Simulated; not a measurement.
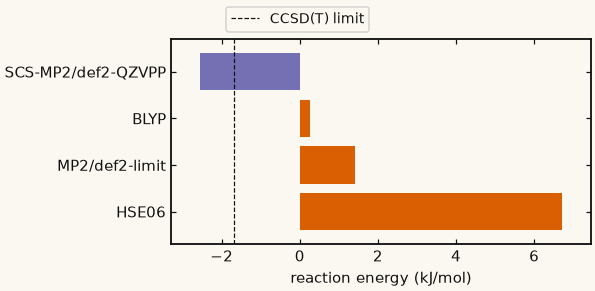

Electronic reaction energy of C₂H₇ClOSi (CCO[SiH2]Cl) + CH₄O (CO) → C₃H₁₀O₂Si (CCO[SiH2]OC) + HCl (Cl) (SMILES in brackets) at several levels (functionals in def2-TZVPP unless a basis is named), isolated molecules at PBE0-D4 triple-zeta geometries, minima by their frequencies, no zero-point or thermal terms. The line is frozen-core CCSD(T) at the basis limit (MP2 extrapolated from triple and quadruple zeta, plus CCSD(T) less MP2 in a smaller set). The distance of SCS-MP2/def2-QZVPP to the limit includes basis error. The limit lies 4.4 kJ/mol from CCSD(T)/def2-TZVPP, so the line itself is uncertain by a part of that.

Which level comes closest to the line (CCSD(T) limit), and which misses most?

Answer. Closest SCS-MP2/def2-QZVPP (−2.5 kJ/mol), against −1.7 kJ/mol; farthest HSE06 (6.7 kJ/mol).

Give the values.

Answer.
```tsv
level	kJ/mol	less CCSD(T) limit
SCS-MP2/def2-QZVPP	−2.5	−0.9
BLYP	0.3	1.9
MP2/def2-limit	1.4	3.1
HSE06	6.7	8.4
CCSD(T) limit	−1.7	0.0
```

Caveats: one conformer of each flexible molecule.
